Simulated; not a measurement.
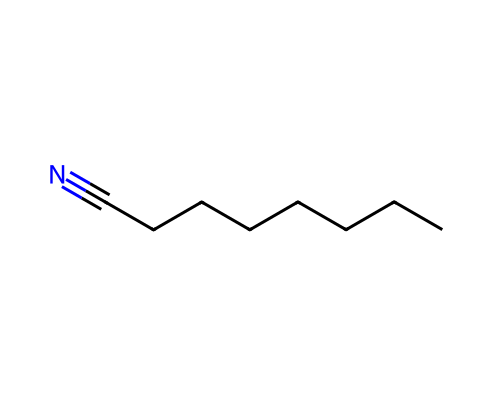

Simulated data, not a measurement (program: the program).

Transcribe the drawing into SMILES.

CCCCCCCC#N

Give the formula, hydrogens included.

C8H15N.

An optimisation with PBE0-D4/def2-TZVP gave a structure of which point group?

C1. Other conformers may differ.

Run time: the PBE0-D4/def2-TZVP relaxation behind this (24 atoms in its input) needed 48 s of wall time on one NVIDIA H100 GPU, with 5 threads of AMD EPYC 7R13. The host and GPU were shared with other jobs. The program was a development build.
